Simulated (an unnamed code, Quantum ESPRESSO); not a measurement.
# Quantum ESPRESSO and the unnamed code on the carriers of KLiH2 (invented, alpha-NaFeO2 type)

Aim: do two plane-wave programs agree on the gap, masses and deformation potentials of KLiH2 (invented, alpha-NaFeO2 type)?

Calculated with Quantum ESPRESSO 7.5 and the unnamed code; DFT LDA, scalar-relativistic, plane waves, GBRV ultrasoft pseudopotentials, in the first sound run; inputs show where later runs differ.

## (1) Set-up

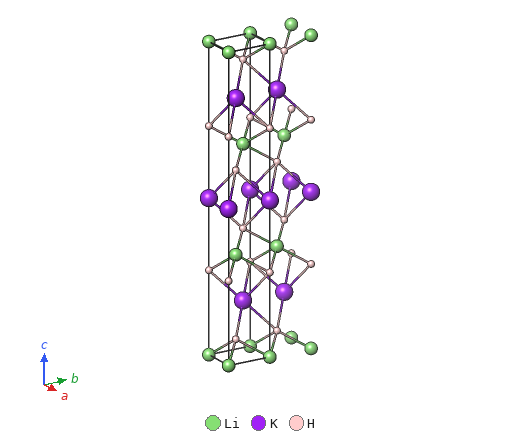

The cell as given, slightly off an axis (lithium green, potassium purple, hydrogen pink). 1×2×1 cells are drawn. This picture shows the conventional cell, with its axes. Bonds to atoms that aren't drawn are left out. Some periodic images of atoms are drawn too.

Structure file:

```cif
data_structure
_symmetry_space_group_name_H-M 'P 1'
_symmetry_Int_Tables_number 1
_cell_length_a 5.9692
_cell_length_b 5.9692
_cell_length_c 5.9692
_cell_angle_alpha 32.224
_cell_angle_beta 32.224
_cell_angle_gamma 32.224
_cell_volume 53.75
loop_
_atom_site_label
_atom_site_type_symbol
_atom_site_fract_x
_atom_site_fract_y
_atom_site_fract_z
_atom_site_occupancy
Li1 Li 0.00000 0.00000 0.00000 1
K2 K 0.50000 0.50000 0.50000 1
H3 H 0.26974 0.26974 0.26974 1
H4 H 0.73026 0.73026 0.73026 1
```

## (2) Ground state, Quantum ESPRESSO

The self-consistent density of the unstrained cell, on which its band runs build.

scf.in reads:

```
&control
   calculation = 'scf'
   prefix = 'x'
   outdir = './tmp'
   pseudo_dir = './pseudo'
   tprnfor = .true.
   tstress = .true.
/
&system
   ibrav = 0
   nat = 4
   ntyp = 3
   ecutwfc = 45.0
   ecutrho = 270.0
   occupations = 'fixed'
   nbnd = 9
/
&electrons
   conv_thr = 1.0d-12
   mixing_beta = 0.7
   electron_maxstep = 100
/
ATOMIC_SPECIES
 Li      6.9400  Li.upf
 K      39.0983  K.upf
 H       1.0080  H.upf
CELL_PARAMETERS angstrom
     1.656509490    0.956386200    5.654384243
    -1.656509490    0.956386200    5.654384243
     0.000000000   -1.912772400    5.654384243
ATOMIC_POSITIONS crystal
 Li     0.000000000   0.000000000   0.000000000
 K      0.500000000   0.500000000   0.500000000
 H      0.269743421   0.269743421   0.269743421
 H      0.730256579   0.730256579   0.730256579
K_POINTS automatic
 9 9 9 0 0 0
```

The run is started by

```sh
$ OMP_NUM_THREADS=1 mpirun -n 4 pw.x -nk 4 -in scf.in > scf.out
```

What it wrote:

```text
Program PWSCF v.7.5

     This program is part of the open-source Quantum ESPRESSO suite
     for quantum simulation of materials; please cite
         "P. Giannozzi et al., J. Phys.:Condens. Matter 21 395502 (2009);
         "P. Giannozzi et al., J. Phys.:Condens. Matter 29 465901 (2017);
         "P. Giannozzi et al., J. Chem. Phys. 152 154105 (2020);
     in publications or presentations arising from this work. More details at

     Message from routine setup:
     using ibrav=0 with symmetry is DISCOURAGED, use correct ibrav instead

     G-vector sticks info
     --------------------
     sticks:   dense  smooth     PW     G-vecs:    dense   smooth      PW
     Sum        1461     975    321                27205    14829    2841

     Using Slab Decomposition

     bravais-lattice index     =            0
     lattice parameter (alat)  =      11.2801  a.u.
     unit-cell volume          =     362.7107 (a.u.)^3
     number of atoms/cell      =            4
     number of atomic types    =            3
     number of electrons       =        14.00
     number of Kohn-Sham states=            9
     kinetic-energy cutoff     =      45.0000  Ry
     charge density cutoff     =     270.0000  Ry
     scf convergence threshold =      1.0E-12
     mixing beta               =       0.7000
     number of iterations used =            8  plain     mixing
     Exchange-correlation=  SLA  PZ   NOGX NOGC
                           (   1   1   0   0   0   0   0)

     celldm(1)=  11.280060  celldm(2)=   0.000000  celldm(3)=   0.000000
     celldm(4)=   0.000000  celldm(5)=   0.000000  celldm(6)=   0.000000

     crystal axes: (cart. coord. in units of alat)
               a(1) = (   0.277512   0.160221   0.947268 )
               a(2) = (  -0.277512   0.160221   0.947268 )
               a(3) = (   0.000000  -0.320443   0.947268 )

     reciprocal axes: (cart. coord. in units 2 pi/alat)
               b(1) = (  1.801725  1.040227  0.351889 )
               b(2) = ( -1.801725  1.040227  0.351889 )
               b(3) = (  0.000000 -2.080453  0.351889 )

     PseudoPot. # 1 for Li read from file:
     ./pseudo/Li.upf
     Pseudo is Ultrasoft, Zval =  3.0
     Using radial grid of  751 points,  5 beta functions with:
                l(1) =   0
                l(2) =   0
                l(3) =   0
                l(4) =   1
                l(5) =   1
     Q(r) pseudized with 10 coefficients,  rinner =    1.150   1.150   1.150

     PseudoPot. # 2 for K  read from file:
     ./pseudo/K.upf
     Pseudo is Ultrasoft + core correction, Zval =  9.0
     Using radial grid of  841 points,  6 beta functions with:
                l(1) =   0
                l(2) =   0
                l(3) =   1
                l(4) =   1
                l(5) =   2
                l(6) =   2
     Q(r) pseudized with  6 coefficients,  rinner =    1.500   1.500   1.500
                                                       1.500   1.500

     PseudoPot. # 3 for H  read from file:
     ./pseudo/H.upf
     Pseudo is Ultrasoft, Zval =  1.0
     Using radial grid of  615 points,  2 beta functions with:
                l(1) =   0
                l(2) =   0
     Q(r) pseudized with  8 coefficients,  rinner =    0.700

     atomic species   valence    mass     pseudopotential
     Li                3.00     6.94000     Li( 1.00)
     K                 9.00    39.09830     K ( 1.00)
     H                 1.00     1.00800     H ( 1.00)

     12 Sym. Ops., with inversion, found

   Cartesian axes

     site n.     atom                  positions (alat units)
         1        Li     tau(   1) = (   0.0000000   0.0000000   0.0000000  )
         2        K      tau(   2) = (   0.0000000   0.0000000   1.4209017  )
         3        H      tau(   3) = (   0.0000000   0.0000000   0.7665578  )
         4        H      tau(   4) = (   0.0000000   0.0000000   2.0752456  )

     number of k points=    85
                       cart. coord. in units 2pi/alat
        k(    1) = (   0.0000000   0.0000000   0.0000000), wk =   0.0027435
        k(    2) = (   0.0000000  -0.2311615   0.0390988), wk =   0.0164609
        k(    3) = (   0.0000000  -0.4623230   0.0781976), wk =   0.0164609
        k(    4) = (   0.0000000  -0.6934845   0.1172964), wk =   0.0164609
        k(    5) = (   0.0000000  -0.9246459   0.1563952), wk =   0.0164609
        k(    6) = (  -0.2001917  -0.1155807   0.0781976), wk =   0.0164609
        k(    7) = (  -0.2001917  -0.3467422   0.1172964), wk =   0.0329218
        k(    8) = (  -0.2001917  -0.5779037   0.1563952), wk =   0.0329218
        k(    9) = (  -0.2001917  -0.8090652   0.1954940), wk =   0.0329218
        k(   10) = (  -0.2001917   1.0402267  -0.1172964), wk =   0.0329218
        k(   11) = (  -0.2001917   0.8090652  -0.0781976), wk =   0.0329218
        k(   12) = (  -0.2001917   0.5779037  -0.0390988), wk =   0.0329218
        k(   13) = (  -0.2001917   0.3467422  -0.0000000), wk =   0.0164609
        k(   14) = (  -0.4003834  -0.2311615   0.1563952), wk =   0.0164609
        k(   15) = (  -0.4003834  -0.4623230   0.1954940), wk =   0.0329218
        k(   16) = (  -0.4003834  -0.6934845   0.2345928), wk =   0.0329218
[...]
k(   78) = (  -0.0000000   1.6181304   0.0781976), wk =   0.0164609
        k(   79) = (  -0.0000000   1.3869689   0.1172964), wk =   0.0164609
        k(   80) = (  -0.2001917  -0.1155807   0.4300868), wk =   0.0164609
        k(   81) = (  -0.2001917   1.7337111   0.1172964), wk =   0.0329218
        k(   82) = (  -0.2001917   1.5025496   0.1563952), wk =   0.0329218
        k(   83) = (   1.4013420   0.8090652  -0.1954940), wk =   0.0164609
        k(   84) = (  -0.0000000   0.0000000   0.4691856), wk =   0.0054870
        k(   85) = (  -0.0000000   1.8492919   0.1563952), wk =   0.0164609

     Dense  grid:    27205 G-vectors     FFT dimensions: (  60,  60,  60)

     Smooth grid:    14829 G-vectors     FFT dimensions: (  50,  50,  50)

     Initial potential from superposition of free atoms

     starting charge      13.0464, renormalised to      14.0000
     Starting wfcs are   15 randomized atomic wfcs

     per-process dynamical memory:    40.8 Mb

     Self-consistent Calculation

     iteration #  1     ecut=    45.00 Ry     beta= 0.70
     Davidson diagonalization with overlap
     ethr =  1.00E-02,  avg # of iterations =  4.0

     total energy              =     -73.36176178 Ry
     estimated scf accuracy    <       0.80253590 Ry

     iteration #  2     ecut=    45.00 Ry     beta= 0.70
     Davidson diagonalization with overlap
     ethr =  5.73E-03,  avg # of iterations =  2.5

[...]
-41.2954 -27.0267 -11.0695 -10.6490 -10.5233  -0.2765   1.7501   6.6582
     7.2907

          k =-0.2002 0.3467-0.0000 (  1841 PWs)   bands (ev):

   -41.2972 -27.0894 -10.7401 -10.7160 -10.4074  -0.9227   1.6279   5.9699
     8.1018

          k =-0.4004-0.2312 0.1564 (  1847 PWs)   bands (ev):

   -41.2967 -27.0718 -10.8416 -10.7168 -10.4156  -0.6564   1.4951   6.3369
     7.8721

          k =-0.4004-0.4623 0.1955 (  1837 PWs)   bands (ev):

   -41.2954 -27.0267 -11.0696 -10.6521 -10.5234  -0.1578   1.5950   6.8250
     7.2912

          k =-0.4004-0.6935 0.2346 (  1846 PWs)   bands (ev):

   -41.2940 -26.9748 -11.2527 -10.7192 -10.5758   0.4540   1.8509   6.6393
     7.1584

          k =-0.4004 1.1558-0.0782 (  1844 PWs)   bands (ev):

[...]
k =-0.4004 0.9246-0.0391 (  1844 PWs)   bands (ev):

[...]
k =-0.4004 0.6935 0.0000 (  1849 PWs)   bands (ev):

[...]
k =-0.6006-0.3467 0.2346 (  1835 PWs)   bands (ev):

[...]
k =-0.6006-0.5779 0.2737 (  1844 PWs)   bands (ev):

[...]
k =-0.6006 1.2714-0.0391 (  1850 PWs)   bands (ev):

[...]
k =-0.6006 1.0402-0.0000 (  1843 PWs)   bands (ev):

[...]
k =-0.8008-0.4623 0.3128 (  1842 PWs)   bands (ev):

[...]
k =-0.8008 1.3870 0.0000 (  1848 PWs)   bands (ev):

[...]
k =-0.0000 0.0000 0.1173 (  1859 PWs)   bands (ev):

[...]
k =-0.0000-0.2312 0.1564 (  1858 PWs)   bands (ev):

[...]
k =-0.0000-0.4623 0.1955 (  1846 PWs)   bands (ev):

[...]
k =-0.0000-0.6935 0.2346 (  1837 PWs)   bands (ev):

[...]
k =-0.0000 1.1558-0.0782 (  1844 PWs)   bands (ev):

[...]
k =-0.0000 0.9246-0.0391 (  1850 PWs)   bands (ev):

[...]
k =-0.0000 0.6935 0.0000 (  1845 PWs)   bands (ev):

[...]
k =-0.0000 0.4623 0.0391 (  1843 PWs)   bands (ev):

[...]
k =-0.2002-0.1156 0.1955 (  1864 PWs)   bands (ev):

[...]
k =-0.2002-0.3467 0.2346 (  1856 PWs)   bands (ev):

[...]
k =-0.2002-0.5779 0.2737 (  1850 PWs)   bands (ev):

[...]
k =-0.2002 1.2714-0.0391 (  1851 PWs)   bands (ev):

[...]
k =-0.2002 1.0402-0.0000 (  1846 PWs)   bands (ev):

[...]
k =-0.2002 0.8091 0.0391 (  1844 PWs)   bands (ev):

[...]
k =-0.2002 0.5779 0.0782 (  1844 PWs)   bands (ev):

[...]
k =-0.4004-0.2312 0.2737 (  1846 PWs)   bands (ev):

[...]
k =-0.4004-0.4623 0.3128 (  1840 PWs)   bands (ev):

[...]
k =-0.4004 1.3870 0.0000 (  1849 PWs)   bands (ev):

[...]
k =-0.4004 1.1558 0.0391 (  1850 PWs)   bands (ev):

[...]
k =-0.4004 0.9246 0.0782 (  1847 PWs)   bands (ev):

[...]
k =-0.4004 0.6935 0.1173 (  1850 PWs)   bands (ev):

[...]
k =-0.6006-0.3467 0.3519 (  1847 PWs)   bands (ev):

[...]
k =-0.6006 1.5025 0.0391 (  1847 PWs)   bands (ev):

[...]
k =-0.6006 1.2714 0.0782 (  1856 PWs)   bands (ev):

[...]
k =-0.6006 1.0402 0.1173 (  1852 PWs)   bands (ev):

[...]
k =-0.6006 0.8091 0.1564 (  1842 PWs)   bands (ev):

[...]
k = 1.0010 0.5779-0.2737 (  1855 PWs)   bands (ev):

[...]
k = 1.0010 0.3467-0.2346 (  1845 PWs)   bands (ev):

[...]
k = 1.0010 0.1156-0.1955 (  1841 PWs)   bands (ev):

[...]
k = 0.8008 0.4623-0.1955 (  1844 PWs)   bands (ev):

[...]
k = 0.8008 0.2312-0.1564 (  1844 PWs)   bands (ev):

[...]
k = 0.6006 0.3467-0.1173 (  1840 PWs)   bands (ev):

[...]
k =-0.0000 0.0000 0.2346 (  1871 PWs)   bands (ev):

[...]
k =-0.0000-0.2312 0.2737 (  1856 PWs)   bands (ev):

[...]
k =-0.0000-0.4623 0.3128 (  1854 PWs)   bands (ev):

[...]
k =-0.2002-0.1156 0.3128 (  1867 PWs)   bands (ev):

[...]
k =-0.2002-0.3467 0.3519 (  1857 PWs)   bands (ev):

[...]
k =-0.4004-0.2312 0.3910 (  1851 PWs)   bands (ev):

[...]
k =-0.4004 1.1558 0.1564 (  1860 PWs)   bands (ev):

[...]
k = 1.2012 0.6935-0.2346 (  1851 PWs)   bands (ev):

[...]
k = 1.2012 0.4623-0.1955 (  1851 PWs)   bands (ev):

[...]
k = 1.0010 0.5779-0.1564 (  1849 PWs)   bands (ev):

[...]
k =-0.0000 0.0000 0.3519 (  1865 PWs)   bands (ev):

[...]
k =-0.0000-0.2312 0.3910 (  1860 PWs)   bands (ev):

[...]
k =-0.0000 1.6181 0.0782 (  1858 PWs)   bands (ev):

   -41.2967 -27.0717 -10.8411 -10.7250 -10.4156  -0.3103   0.9826   7.0629
     8.0627

          k =-0.0000 1.3870 0.1173 (  1844 PWs)   bands (ev):

   -41.2948 -27.0046 -11.2399 -10.6241 -10.5019   0.1654   1.6830   6.0682
     7.2723

          k =-0.2002-0.1156 0.4301 (  1867 PWs)   bands (ev):

   -41.2983 -27.1297 -10.8120 -10.4640 -10.3380  -0.6282   0.4059   6.6367
     8.9892

          k =-0.2002 1.7337 0.1173 (  1857 PWs)   bands (ev):

   -41.2972 -27.0894 -10.7524 -10.7157 -10.4075  -0.3455   0.7184   7.2368
     8.1479

          k =-0.2002 1.5025 0.1564 (  1848 PWs)   bands (ev):

   -41.2954 -27.0267 -11.0693 -10.6586 -10.5234   0.0441   1.3819   6.9068
     7.7441

          k = 1.4013 0.8091-0.1955 (  1854 PWs)   bands (ev):

   -41.2967 -27.0717 -10.8412 -10.7260 -10.4157  -0.2206   0.8670   7.1916
     8.1516

          k =-0.0000 0.0000 0.4692 (  1870 PWs)   bands (ev):

   -41.2990 -27.1523 -10.8465 -10.3068 -10.3068  -0.6655   0.0890   6.4194
     9.6718

          k =-0.0000 1.8493 0.1564 (  1860 PWs)   bands (ev):

   -41.2983 -27.1297 -10.8130 -10.4639 -10.3380  -0.5068   0.2520   6.7600
     8.9799

     highest occupied, lowest unoccupied level (ev):     2.2678    5.0934

!    total energy              =     -73.62012736 Ry
     estimated scf accuracy    <          9.9E-13 Ry

     The total energy is the sum of the following terms:
     one-electron contribution =     -33.50033745 Ry
     hartree contribution      =      18.11837823 Ry
     xc contribution           =     -13.50336323 Ry
     ewald contribution        =     -44.73480492 Ry

     convergence has been achieved in  14 iterations

     Forces acting on atoms (cartesian axes, Ry/au):

     atom    1 type  1   force =     0.00000000   -0.00000000   -0.00000000
     atom    2 type  2   force =     0.00000000   -0.00000000   -0.00000000
     atom    3 type  3   force =     0.00000000   -0.00000000    0.00000296
     atom    4 type  3   force =     0.00000000    0.00000000   -0.00000296

     Total force =     0.000004     Total SCF correction =     0.000000

     Computing stress (Cartesian axis) and pressure

          total   stress  (Ry/bohr**3)                   (kbar)     P=       -1.55
  -0.00001167   0.00000000   0.00000000           -1.72        0.00        0.00
  -0.00000000  -0.00001167  -0.00000000           -0.00       -1.72       -0.00
  -0.00000000   0.00000000  -0.00000828           -0.00        0.00       -1.22

     Writing all to output data dir ./tmp/x.save/ :
     XML data file, charge density, pseudopotentials, collected wavefunctions

   JOB DONE.
```

The job ended after 28 s (4 MPI ranks of Arm Neoverse V2, shared host; peak memory 0.09 GiB; 1.9 min of CPU time).

This step gave:

```yaml
free_energy: -1001.6529 eV
energy_per_atom: -250.4132 eV
volume_per_atom: 13.44 Å³
pressure: -0.1553 GPa
gap_on_the_ground_state_mesh: 2.826 eV
```

At this level the gap is 2.83 eV on the k-mesh of the self-consistent run, which can miss the band edges.

(Continued in part 2 of 4.)

[Launcher and loader lines and one remark on files are left out of these logs.]

[Logs are printed without paths, hosts, clocks, repeated set-up lines and the standing remarks that a program may print on its own settings, such as how far it seeks lower states.]

[Hosts, paths, dates, database ids (printed as entryN), source tags and the programs' standing remarks are cut or masked in the printed files.]
